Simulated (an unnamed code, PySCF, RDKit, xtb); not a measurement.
**Which structure has the formula C4H2Li−?**

Given the formula C4H2Li− (charge -1) and nothing else, which arrangement of the atoms is the most stable in the gas at 298.15 K, and what are its properties?

The funnel: GFN2-xTB relaxations, single points with a density functional, relaxations at r2SCAN-D4/def2-SVPD, harmonic vibrations, and a last energy at a higher level. All values are calculated.

4 further runs of the same task are left out: 4 set aside as unsound or not needed.

## Step 1: Possible bonding patterns

All bonding patterns within simple valence rules are listed by program: one Lewis structure each, at most two rings and one unusual centre or charged pair. O–O, O–halogen and N–halogen bonds and N–N–N chains are not drawn. That gives 42 candidates.

c038 [Li-]1[CH+][C@@H]2[C-]=[C]12; c070 [Li-]1[C+]=CC=[C-]1; c081 [Li]/[CH]=C\C#[C-]; c092 [Li][C](=[CH-])C#C; c119 [Li][C@@H]1C2=[C-][C@@H]21; c168 [Li-]1[CH+][C@]12[C-]=C2; c185 [Li][CH]=C=C=[CH-]; c193 [CH-]=[C]1[Li-][C+]=C1; c207 [Li]/[CH]=C1[C-]=C/1; c222 [Li][C-]=C=C=C; c233 [Li]/[C-]=C\C#C; c255 [Li][C@H]1C2=[C-][C@@H]21; c257 [Li][C]1=C[C-]=C1; c262 [Li]/[CH]=C1[C-]=C\1; c264 [Li-]1[CH+]C2=[C-][C@H]12; c275 C#[C][Li-][C]#C; c369 [Li-]1[C+]2C=[C-][C@H]12; c395 [Li]/[CH]=C/C#[C-]; c421 [C-]#C[C@@H]1[Li-][CH+]1; c431 [Li][C](=C)C#[C-]; c432 [CH-]=C1[C+]2[Li-][C@H]12; c528 [Li][C@]12C=C1[CH-]2; c564 [Li-]1[C+]=C2[CH-][C@H]12; c578 [Li-]1[C]2=C[C]1=C2; c587 [Li][C]1=C2C[C-]12; c593 [Li][C]#CC=[CH-]; c629 [Li-]1[C+]=C[C-]=[CH]1; c641 [Li-]1[C]2=[C-]C[C+]12; c642 [LiH-][C]1=C2C=C12; c653 [C-]#C[C+]1[Li-][CH2]1; c661 [Li][C]1=CC1=[CH-]; c692 [Li][C]1=C2[CH-][C@H]12; c737 [LiH-][C]#CC#C; c740 [CH-]=C[C]1=[C+][Li-]1; c764 [Li-]1[C+]=C2C[C-]12; c800 C=[C-][C]1=[C+][Li-]1; c812 [Li]/[C-]=C/C#C; c834 [Li-]1[CH]=C2C=[C]12; c844 C#C[C]1=[CH][Li-]1; c875 [Li][C@]12[C-]=C1C2; and 2 more.

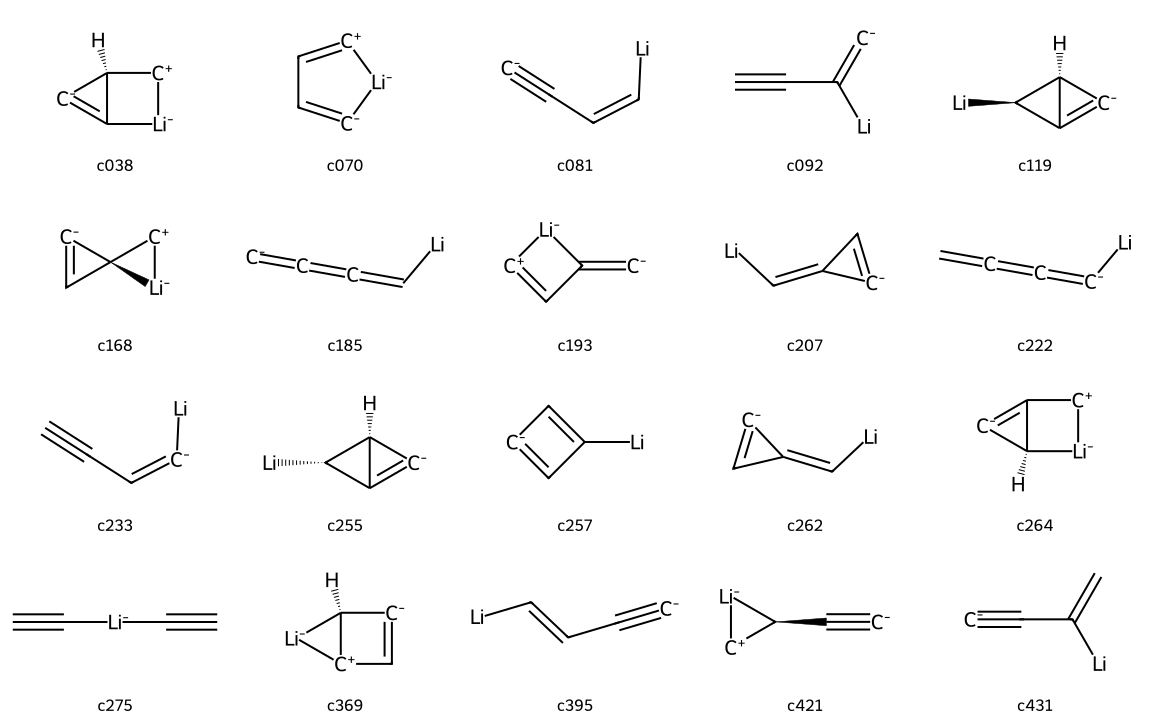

Structural formulas of the candidates (the first 20).

Candidates are built by distance geometry, with a force field where one applies, in up to four conformers (letters a to d). 16 starts with atoms placed at random are added, to find patterns that the rules miss.

## Step 2: First filter: tight binding

All 60 starts are relaxed the same way. One of them, c939 (atoms placed at random), in full:

start.xyz

```xyz
7
c939
C     -0.361540    -0.856320     1.895520
C      1.440670     0.530690    -0.748390
C     -0.213130     0.017990    -2.207630
C     -0.088030    -1.518960    -0.300410
Li    -0.372990     0.801710     0.493390
H      1.025710    -0.763020    -0.232510
H     -1.432920     0.046040    -0.110820
```

On the command line:

```console
$ xtb start.xyz --gfn 2 --opt --chrg -1
```

Log (excerpt; [...] marks lines left out):

```text
* xtb version 6.7.1
[...]
          :  # basis functions                  22          :
[...]
          :  # electrons                        20          :
[...]
          :  Hamiltonian                  GFN2-xTB          :
[...]
          :  net charge                         -1          :
          :  unpaired electrons                  0          :
[...]
   *** convergence criteria satisfied after 31 iterations ***
[...]
   *** GEOMETRY OPTIMIZATION CONVERGED AFTER 35 ITERATIONS ***
[...]
   *** convergence criteria satisfied after 3 iterations ***
[...]
         ::                     SUMMARY                     ::
         :::::::::::::::::::::::::::::::::::::::::::::::::::::
         :: total energy              -9.843992906416 Eh    ::
         :: gradient norm              0.000981927641 Eh/a0 ::
         :: HOMO-LUMO gap              2.945518038858 eV    ::
         ::.................................................::
         :: SCC energy               -10.046249107604 Eh    ::
         :: -> isotropic ES            0.116266081552 Eh    ::
         :: -> anisotropic ES          0.008956342716 Eh    ::
         :: -> anisotropic XC          0.006398999527 Eh    ::
         :: -> dispersion             -0.004864547509 Eh    ::
         :: repulsion energy           0.202256201188 Eh    ::
         :: add. restraining           0.000000000000 Eh    ::
         :: total charge              -1.000000000000 e     ::
         :::::::::::::::::::::::::::::::::::::::::::::::::::::
[...]
        10        2.0000           -0.1544302              -4.2023 (HOMO)
        11                         -0.0461844              -1.2567 (LUMO)
[...]
          | TOTAL ENERGY               -9.843992906416 Eh   |
          | GRADIENT NORM               0.000981927641 Eh/α |
          | HOMO-LUMO GAP               2.945518038858 eV   |
           -------------------------------------------------
[...]
```

## Step 3: The minima found

60 of the 60 relaxations converged; 30 ended on a minimum already found. 30 distinct structures remain, the lowest 22 here:

```
label             start                    SMILES after     spin  energy (kcal/mol)           note
 c968  random and drawn            [LiH][C][C][C][CH] ‡  singlet                0.0               
c275a  drawn and random            [CH][C][Li][C][CH] ‡  singlet               32.2               
c432a  drawn and random      [C]1[LiH]2[C]3[CH][C]123 ‡  singlet               36.8  bonds changed
 c010            random        [LiH]1[C][C]12[C][CH]2 ‡  singlet               42.1               
c421a  drawn and random        [C]1[Li]2[CH][CH][C]12 ‡  singlet               45.6  bonds changed
c642a  drawn and random      [LiH]1[C]2[C]3[C]1[CH]23 ‡  singlet               46.7  bonds changed
 c004            random      [LiH]1[C]2[CH]3[C][C]123 ‡  singlet               52.3               
c222a             drawn          [CH2][C][C]1[Li][C]1 ‡  singlet               53.0  bonds changed
c800a             drawn          [CH2][C][C]1[Li][C]1 ‡  singlet               54.4               
c431a             drawn        [CH2][C]1[Li]2[C][C]21 ‡  singlet               55.9  bonds changed
c844a             drawn          [CH][C][C]1[Li][CH]1 ‡  singlet               61.7               
c185a  drawn and random      [CH]1[C]2[C]3[CH][Li]123 ‡  singlet               62.1  bonds changed
c593a  drawn and random          [CH][CH][C]1[Li][C]1 ‡  singlet               62.8               
c395a             drawn        [C][C][C]1[H][Li][CH]1 ‡  singlet               67.3  bonds changed
c661a             drawn      [CH]1[Li]2[C]3[CH][C]123 ‡  singlet               68.1  bonds changed
c692a             drawn    [Li]1[C]23[CH]4[CH]2[C]143 ‡  singlet               76.2  bonds changed
c168a             drawn        [Li]1[CH][C]12[C][CH]2 ‡  singlet               77.8               
c587a             drawn    [CH2]1[C]23[Li]4[C]2[C]143 ‡  singlet               80.2  bonds changed
c233a             drawn          [CH][C]1[Li][C][CH]1 ‡  singlet               80.9  bonds changed
c641a             drawn      [Li]1[C]2[C]3[CH2][C]123 ‡  singlet               82.4  bonds changed
c578a             drawn      [CH]1[C]2[Li]3[C]1[CH]32 ‡  singlet               82.6  bonds changed
 c828            random  [C]12[Li]34[CH]5[C]13[CH]254 ‡  singlet               82.7
```

‡ marks the bonded skeleton alone, with all bonds drawn single: no Lewis structure was assigned that passes a check against the bond lengths.

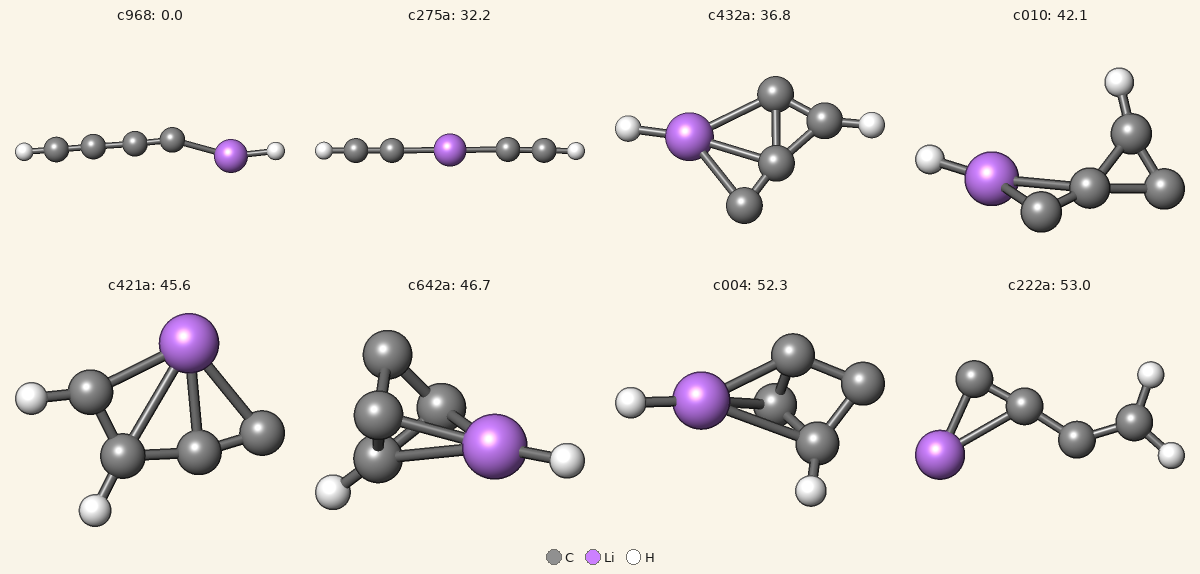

The 8 lowest minima that did not fall apart, with their GFN2-xTB energies in kcal/mol.

## Step 4: Screening with a density functional

A choice of the minima (the low ones first, few conformers of a pattern, up to a cap) and the lowest that fell apart get a single point at r2SCAN-D4/def2-SVPD on the tight-binding geometry, and one at HF/STO-3G for comparison. The lowest singlets are also tried as triplets at the same geometry (label ending in t). The first, c968:

input.yaml

```yaml
crystal:
  periodic: [false, false, false]
  atoms:
    - {symbol: C, position_ang: [-0.406218, -0.501404, 0.284608]}
    - {symbol: C, position_ang: [0.847705, 1.721983, 0.720197]}
    - {symbol: C, position_ang: [0.200897, 0.549369, 0.471719]}
    - {symbol: C, position_ang: [1.425079, 2.765208, 0.928932]}
    - {symbol: Li, position_ang: [-0.869060, -2.213901, -0.616081]}
    - {symbol: H, position_ang: [1.928093, 3.668673, 1.119446]}
    - {symbol: H, position_ang: [-1.601426, -3.472848, -0.831070]}
basis:
  gaussian:
    orbitals: def2-SVPD
total_charge: -1
hamiltonian:
  xc: r2scan
  dispersion: d4
scf:
  lower_state_search: "off"
```

On the command line:

```console
$ dft run input.yaml --threads 2 --pin off --max-ram 4350MiB --events-out events.jsonl --progress --plain --runs-dir runs
```

Log (excerpt; [...] marks lines left out):

```text
Warning: RAYON_NUM_THREADS=2 ignored (pool sized by the plan → 2); use --threads N
Functional definition: r2SCAN
  name "r2SCAN"
[...]
953 factors; their error is unknown
[...]
mean field -4375.98277383 eV, -160.8144007908 hartree, gradient 4.9e-6 eV, S^2 0.000000; 0 other end points of the search recorded, 0 dependent functions left out
reference -4375.98279542 eV, -160.8144015840 hartree; 15, 15 occupied and 93, 93 virtual orbitals, 953 factors
Total energy: -4376.01782321 eV, -160.8156888314 hartree
Checks for a lower state left out: stability, starts, cluster_reference, orbital_swaps, neighbouring_geometries, increment
```

Run time: 1.3 s. Hardware: 2 threads of Arm Neoverse V2, shared host.

Relative energies in kcal/mol, each column from its lowest structure that stays in one piece:

```
 label                      SMILES     spin  GFN2-xTB  HF/STO-3G  r2SCAN-D4/def2-SVPD
 c275a        [CH][C][Li][C][CH] ‡  singlet      32.2        0.0                  0.0
  c968        [LiH][C][C][C][CH] ‡  singlet       0.0        8.4                 12.8
 c432a  [C]1[LiH]2[C]3[CH][C]123 ‡  singlet      36.8       73.0                 69.3
  c010    [LiH]1[C][C]12[C][CH]2 ‡  singlet      42.1       77.6                 70.7
 c968t        [LiH][C][C][C][CH] ‡  triplet         –          –                 95.9
c275at        [CH][C][Li][C][CH] ‡  triplet         –          –                117.4
c432at  [C]1[LiH]2[C]3[CH][C]123 ‡  triplet         –          –                118.6
```

‡ marks the bonded skeleton alone, with all bonds drawn single: no Lewis structure was assigned that passes a check against the bond lengths.

## Step 5: Relaxing the best candidates

3 candidates are relaxed at r2SCAN-D4/def2-SVPD (chosen among the lowest in one piece). The first, c275a:

input.yaml

```yaml
crystal:
  periodic: [false, false, false]
  atoms:
    - {symbol: C, position_ang: [-2.018585, 3.165013, -1.268528]}
    - {symbol: C, position_ang: [-0.991681, 2.523199, -1.252151]}
    - {symbol: C, position_ang: [2.315670, 0.477396, -1.332397]}
    - {symbol: C, position_ang: [3.341179, -0.166449, -1.349402]}
    - {symbol: Li, position_ang: [0.669371, 1.512146, -1.293664]}
    - {symbol: H, position_ang: [-2.927451, 3.731710, -1.277358]}
    - {symbol: H, position_ang: [4.248160, -0.736112, -1.365788]}
basis:
  gaussian:
    orbitals: def2-SVPD
total_charge: -1
hamiltonian:
  xc: r2scan
  dispersion: d4
scf:
  lower_state_search: "off"
relax:
  f_tol: 0.003
```

On the command line:

```console
$ dft run input.yaml --threads 2 --pin off --max-ram 4350MiB --events-out events.jsonl --progress --plain --runs-dir runs
```

Log (excerpt; [...] marks lines left out):

```text
Warning: RAYON_NUM_THREADS=2 ignored (pool sized by the plan → 2); use --threads N
[...]
Functional definition: r2SCAN
  name "r2SCAN"
[...]
953 factors; their error is unknown
[...]
mean field -4376.54531302 eV, -160.8350737247 hartree, gradient 1.5e-6 eV, S^2 0.000000; 0 other end points of the search recorded, 0 dependent functions left out
[...]
reference -4376.54533578 eV, -160.8350745609 hartree; 15, 15 occupied and 93, 93 virtual orbitals, 953 factors
[...]
Atom 3 at     3.441418    -0.227242    -1.347072 Å, force     0.000182     0.000193     0.000198 eV/Å
Atom 4 at     0.662643     1.501316    -1.301975 Å, force    -0.000048    -0.000050    -0.000327 eV/Å
Atom 5 at    -3.030323     3.796476    -1.254380 Å, force     0.000121    -0.000152    -0.000139 eV/Å
Atom 6 at     4.354663    -0.795013    -1.363445 Å, force    -0.000142    -0.000118     0.000190 eV/Å
Dipole moment:    -0.000039    -0.000043    -0.001000 e Å
Checks for a lower state left out: stability, starts, cluster_reference, orbital_swaps, neighbouring_geometries, increment
```

Wall time 9 s (2 threads of Arm Neoverse V2, shared host).

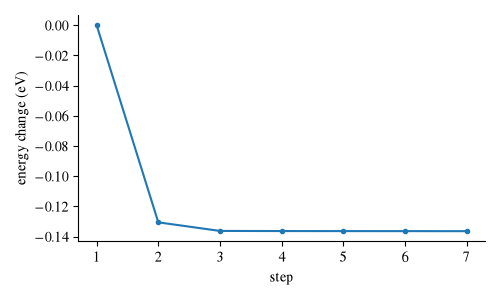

Energy along the run, all evaluated steps.

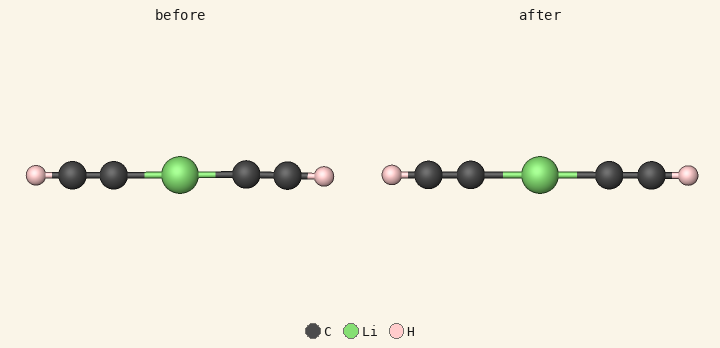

Before and after, at one scale.

After the run. Bond lengths: C1–C2 1.241 Å, C3–C4 1.241 Å, C2–Li5 2.032 Å, C3–Li5 2.032 Å, C1–H6 1.075 Å, C4–H7 1.075 Å. Angles: C1–C2–Li5 179.9°, C4–C3–Li5 179.9°, C2–Li5–C3 179.9°, C2–C1–H6 180.0°, C3–C4–H7 180.0°.

## Step 6: The relaxed candidates

```csv
label,spin,r2SCAN-D4/def2-SVPD (kcal/mol),"r2SCAN-D4/def2-SVPD, relaxed (kcal/mol)",time,note
c275a,singlet,0.0,0.0,9 s,
c968,singlet,12.8,7.8,14 s,
c432a,singlet,69.3,63.3,30 s,rearranged to [LiH][C]1[CH][C]1[C] ‡
```

‡ marks the bonded skeleton alone, with all bonds drawn single: no Lewis structure was assigned that passes a check against the bond lengths.

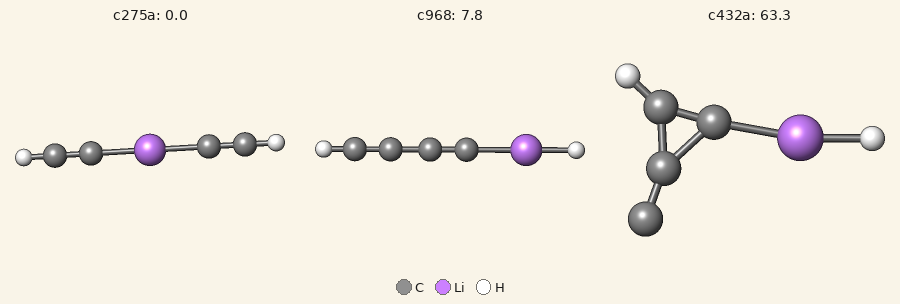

The relaxed structures, with energies at r2SCAN-D4/def2-SVPD in kcal/mol.

## Step 7: Harmonic analysis of the finalists

The lowest few in one piece go on as finalists. Harmonic vibrations at r2SCAN-D4/def2-SVPD test each finalist and give the zero-point energy and the thermal terms. The first, c275a:

input.yaml

```yaml
crystal:
  periodic: [false, false, false]
  atoms:
    - {symbol: C, position_ang: [0.000000, 0.000000, -3.272850]}
    - {symbol: C, position_ang: [0.000000, 0.000000, -2.031855]}
    - {symbol: C, position_ang: [0.000000, 0.000000, 2.031855]}
    - {symbol: C, position_ang: [0.000000, 0.000000, 3.272850]}
    - {symbol: Li, position_ang: [0.000000, 0.000000, 0.000000]}
    - {symbol: H, position_ang: [0.000000, 0.000000, -4.348324]}
    - {symbol: H, position_ang: [0.000000, 0.000000, 4.348324]}
basis:
  gaussian:
    orbitals: def2-SVPD
total_charge: -1
hamiltonian:
  xc: {name: r2SCAN}
  dispersion: d4
scf:
  lower_state_search: "off"
phonons: {}
```

On the command line:

```console
$ dft run input.yaml --threads 2 --pin off --max-ram 4350MiB --events-out events.jsonl --progress --plain --runs-dir runs
```

Log (excerpt; [...] marks lines left out):

```text
Warning: RAYON_NUM_THREADS=2 ignored (pool sized by the plan → 2); use --threads N
Functional definition: r2SCAN
  name "r2SCAN"
[...]
953 factors; their error is unknown
[...]
mean field -4376.68264466 eV, -160.8401205690 hartree, gradient 4.5e-7 eV, S^2 0.000000; 0 other end points of the search recorded, 0 dependent functions left out
[...]
reference -4376.68266717 eV, -160.8401213963 hartree; 15, 15 occupied and 93, 93 virtual orbitals, 953 factors
[...]
Atom 5 at     0.000000     0.000000    -4.348324 Å, force     0.000000    -0.000000     0.000007 eV/Å
Atom 6 at     0.000000     0.000000     4.348324 Å, force     0.000000     0.000000    -0.000007 eV/Å
Dipole moment:    -0.000000    -0.000000     0.000000 e Å
Vibrations: 60.38 60.38 108.70 108.70 182.40 182.40 243.50 578.51 578.51 581.07 581.07 661.67 1978.39 1979.73 3402.79 3404.89 cm⁻¹, zero-point energy 0.910856 eV
Checks for a lower state left out: stability, starts, cluster_reference, orbital_swaps, neighbouring_geometries, increment
```

Run time: 28 s. Hardware: 2 threads of Arm Neoverse V2, shared host.

## Step 8: Thermal terms of the finalists

At 298.15 K and 1 atm, ideal gas, rigid rotor and harmonic oscillator:

```csv
label,SMILES,spin,point group,lowest mode (cm⁻¹),zero-point (kcal/mol),G − E (kcal/mol)
c275a,[CH][C][Li][C][CH] ‡,singlet,D∞h,60,21.0,2.8
c968,[LiH][C][C][C][CH] ‡,singlet,C∞v,81,19.4,2.5
c432a,[LiH][C]1[CH][C]1[C] ‡,singlet,Cs,66,18.3,-0.2
```

‡ marks the bonded skeleton alone, with all bonds drawn single: no Lewis structure was assigned that passes a check against the bond lengths.

## Step 9: The final energy

Single points at CCSD(T)/def2-SVPD + MP2/def2-TZVPPD - MP2/def2-SVPD on the refined geometries decide the order.

c275a, CCSD(T)/def2-SVPD:

input.yaml

```yaml
basis:
  gaussian:
    orbitals: def2-SVPD
crystal:
  periodic: [false, false, false]
  atoms:
    - symbol: C
      position_ang: [0.000000, 0.000000, -3.272850]
    - symbol: C
      position_ang: [0.000000, 0.000000, -2.031855]
    - symbol: C
      position_ang: [0.000000, 0.000000, 2.031855]
    - symbol: C
      position_ang: [0.000000, 0.000000, 3.272850]
    - symbol: Li
      position_ang: [0.000000, 0.000000, 0.000000]
    - symbol: H
      position_ang: [0.000000, 0.000000, -4.348324]
    - symbol: H
      position_ang: [0.000000, 0.000000, 4.348324]
total_charge: -1
correlation:
  method: ccsd_t
  frozen_orbitals: {H: 0, Li: 0, C: 1}
```

On the command line:

```console
$ dft run input.yaml --threads 2 --pin off --max-ram 4350MiB --events-out events.jsonl --progress --plain --runs-dir runs
```

Log (excerpt; [...] marks lines left out):

```text
Warning: RAYON_NUM_THREADS=2 ignored (pool sized by the plan → 2); use --threads N
Functional definition: HF
  name "HF"
[...]
1141 factors; integrals over basis functions are off by at most 8.9e-4 eV
[...]
mean field -4350.46343851 eV, -159.8765825153 hartree, gradient 2.8e-6 eV, S^2 0.000000; 0 other end points of the search recorded, 0 dependent functions left out
4 core orbitals not correlated: weight in the atoms' cores, before any rotation towards them, 1.000 or more for the frozen orbitals, at most 0.000 for the correlated occupied ones
reference -4350.46343851 eV, -159.8765825153 hartree; 11, 11 occupied and 93, 93 virtual orbitals, 1141 factors
second order -14.87161621 eV of doubles, -0.00000000 eV of singles
cycle   1  -14.88508516 eV  change   -1.3e-2 eV  update   1.1e-1
[...]
cycle  10  -15.52367093 eV  change    2.2e-5 eV  update   1.1e-5
perturbative correction -0.79085254 eV, -0.0290632947 hartree
Total energy: -4366.77796198 eV, -160.4761301945 hartree
```

Run time: 2.3 s. Hardware: 2 threads of Arm Neoverse V2, shared host.

## Step 10: c275a at MP2/def2-TZVPPD

Edit input.yaml of step 9 so:

```diff
@@ -1,4 +1 @@
-basis:
-  gaussian:
-    orbitals: def2-SVPD
 crystal:
@@ -20,5 +17,5 @@
       position_ang: [0.000000, 0.000000, 4.348324]
+basis:
+  gaussian: {orbitals: def2-TZVPPD.json}
 total_charge: -1
-correlation:
-  method: ccsd_t
-  frozen_orbitals: {H: 0, Li: 0, C: 1}
+correlation: {method: mp2, frozen_orbitals: {H: 0, Li: 0, C: 1}}
```

The basis set def2-TZVPPD is read from a file made from the Basis Set Exchange's data (not shown).

On the command line:

```console
$ dft run input.yaml --threads 2 --pin off --max-ram 4350MiB --events-out events.jsonl --progress --plain --runs-dir runs
```

Log (excerpt; [...] marks lines left out):

```text
Warning: RAYON_NUM_THREADS=2 ignored (pool sized by the plan → 2); use --threads N
Functional definition: HF
  name "HF"
[...]
1262 factors; integrals over basis functions are off by at most 1.3e-3 eV
[...]
mean field -4355.36804717 eV, -160.0568235591 hartree, gradient 8.6e-7 eV, S^2 0.000000; 0 other end points of the search recorded, 0 dependent functions left out
4 core orbitals not correlated: weight in the atoms' cores, before any rotation towards them, 1.000 or more for the frozen orbitals, at most 0.000 for the correlated occupied ones
reference -4355.36804717 eV, -160.0568235591 hartree; 11, 11 occupied and 189, 189 virtual orbitals, 1262 factors
second order -18.01419101 eV of doubles, -0.00000000 eV of singles
Total energy: -4373.38223819 eV, -160.7188328684 hartree
```

Wall time 2.3 s (2 threads of Arm Neoverse V2, shared host).

(Part 1 of 2 ends here.)
